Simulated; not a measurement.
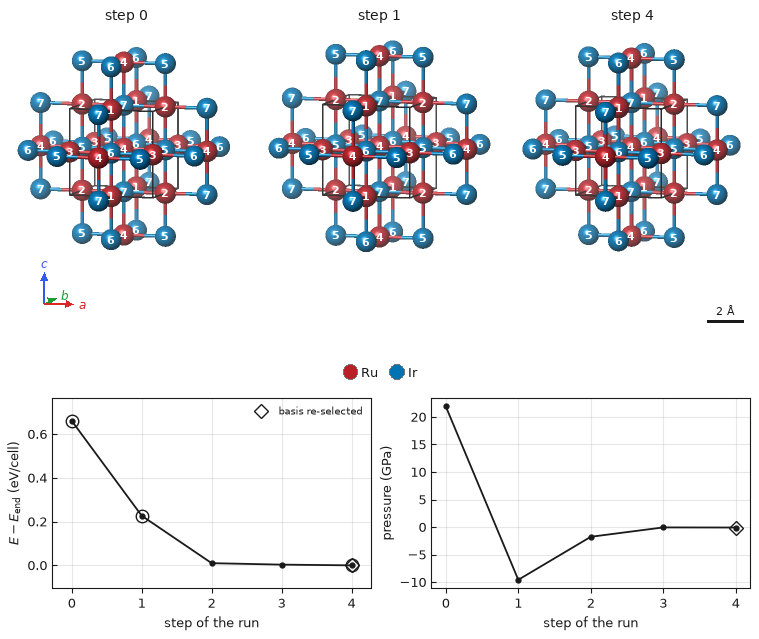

Frames of a relaxation of a crystal of Ir$_{3}$Ru$_{4}$ (a generated structure, set up in Pm-3m) (coarse preliminary run), marked on the history of the run. Style: ball-and-stick. Shown: the cell of the calculation, slightly off an axis.

The calculation used DFT PBE, scalar-relativistic, plane waves, PAW. Set-up: plane-wave cutoff 420 eV; k-point mesh 4 × 4 × 4; occupations gaussian; smearing width 0.1 eV; no spin polarisation; cell and atoms relaxed; force threshold 0.04 eV/Å; at most 70 steps.

### Describe the path.

The atoms keep their places relative to the cell (all moves are under 0.005 Å). Cell: a = b = c 4.857 → 5.002 Å (+3.0 %). Volume +9.2 %. Among the contacts that change: Ru1–Ir6 2.428 → 2.501 Å. The space group stays Pm-3m (No. 221). After 3 accepted moves (4 points after the start) the energy has fallen by 0.661 eV per cell of the calculation. All forces vanish by symmetry, so only the cell relaxes. The pressure goes from 21.91 to −0.08 GPa. At 1 point the geometry stayed and the basis and grid were re-selected for the new cell (energy shift of 3.3 meV per cell of the calculation at most each time). The run took 16 s on 1 thread of Intel(R) Xeon(R) 6975P-C (Granite Rapids) (shared host), peak memory 0.43 GiB. Energy changes below include the shifts from bases selected anew. From step 0 to 1: volume +15.3 %, energy −0.434 eV per cell of the calculation. From step 1 to 4: volume −5.3 %, energy −0.227 eV per cell of the calculation.
